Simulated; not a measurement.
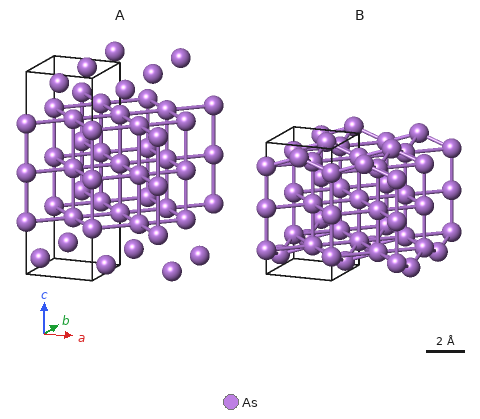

Two geometries of a crystal of As (a generated structure, set up in P4/nmm) (coarse preliminary run), drawn at one scale. One is the start of a relaxation, the other its converged end. Style: ball-and-stick. Shown: the cell of the calculation, repeated 2 × 2 × 1 with one cell outlined, slightly off an axis.

Method: DFT PBE, scalar-relativistic, plane waves, PAW. Set-up: plane-wave cutoff 420 eV; k-point mesh 4 × 4 × 4; occupations gaussian; smearing width 0.1 eV; no spin polarisation; cell and atoms relaxed; force threshold 0.04 eV/Å; at most 70 steps.

Q: Which geometry has the lower energy?

A: Structure A is the relaxed one. After 17 accepted moves (20 points after the start) the energy has fallen by 25.738 eV per cell of the calculation. Largest force component: 9.6 eV/Å at the start, 0.019 eV/Å at the end. The pressure goes from 140.30 to 0.07 GPa. At 3 points the geometry stayed and the basis and grid were re-selected for the new cell (energy shift of 0.493 eV per cell of the calculation at most each time). The largest moves relative to the cell, 0.84 Å, are those of As atoms. Cell: a = b 3.776 → 3.816 Å (+1.1 %), c 7.241 → 11.135 Å (+53.8 %). Volume +57.1 %. Near-neighbour distances that change, for instance: As–As 2.632 → 5.732 Å, As–As 2.732 → 3.820 Å, As–As 1.999 → 3.084 Å, As–As 2.305 → 2.702 Å. Bonds break, among them: As–As (2.00 → 3.08 Å), As–As (2.73 → 3.82 Å). The space group stays P4/nmm (No. 129). Cost: 7.6 min on 1 thread of Arm Neoverse N1 (shared host), peak memory 0.48 GiB.

Limits of the set-up: the k-point mesh is coarse for a cell with partly filled bands.
